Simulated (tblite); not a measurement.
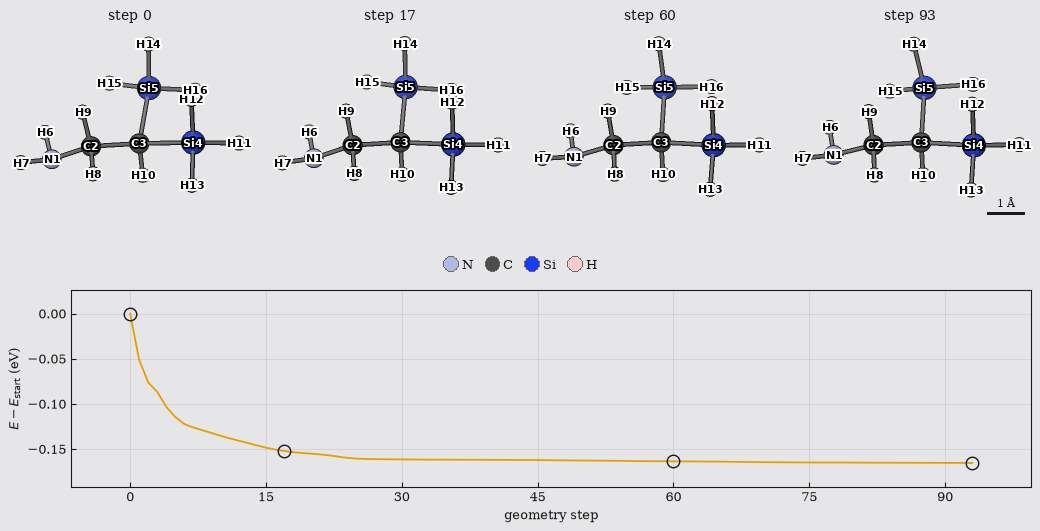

Frames of a relaxation of C$_{2}$H$_{11}$NSi$_{2}$, marked on the history of the run. Style: ball-and-stick. Shown from a free direction.

These are results of GFN2-xTB geometry optimisation, gas phase in tblite, not measurements. 

**Describe the path.**

The atom that moves furthest after the best rigid fit is H14 (0.44 Å). Largest moves by element: H 0.44 Å, Si 0.16 Å, N 0.13 Å, C 0.08 Å. Among the contacts that change: Si4–H12 1.498 → 1.466 Å, C3–Si4 1.876 → 1.905 Å, C3–Si5 1.880 → 1.906 Å, Si5–H16 1.486 → 1.463 Å. Among the angles between lasting bonds that change: Si4–C3–Si5 102.1° → 112.6°, C2–C3–Si4 114.2° → 110.2°, C2–C3–Si5 115.9° → 112.4°. The energy falls by 0.165 eV in 93 geometry steps. Cost: 0.42 s on 1 thread of Arm Neoverse V2 (shared host). From step 0 to 17: H14 moves most (0.13 Å), energy −0.152 eV. From step 17 to 60: H14 moves most (0.17 Å), energy −0.011 eV. From step 60 to 93: H15 moves most (0.16 Å), energy −0.002 eV.

| step | E − E(0), eV |
| --- | --- |
| 0 | 0.0000 |
| 1 | -0.0513 |
| 2 | -0.0761 |
| 3 | -0.0867 |
| 4 | -0.1033 |
| 5 | -0.1146 |
| 6 | -0.1223 |
| 7 | -0.1261 |
| 8 | -0.1291 |
| 9 | -0.1322 |
| 10 | -0.1353 |
| 14 | -0.1459 |
| 19 | -0.1544 |
| 23 | -0.1584 |
| 27 | -0.1611 |
| 32 | -0.1616 |
| 36 | -0.1618 |
| 41 | -0.1620 |
| 45 | -0.1622 |
| 49 | -0.1626 |
| 54 | -0.1630 |
| 58 | -0.1635 |
| 62 | -0.1637 |
| 67 | -0.1642 |
| 71 | -0.1646 |
| 76 | -0.1649 |
| 80 | -0.1650 |
| 84 | -0.1651 |
| 89 | -0.1652 |
| 93 | -0.1653 |
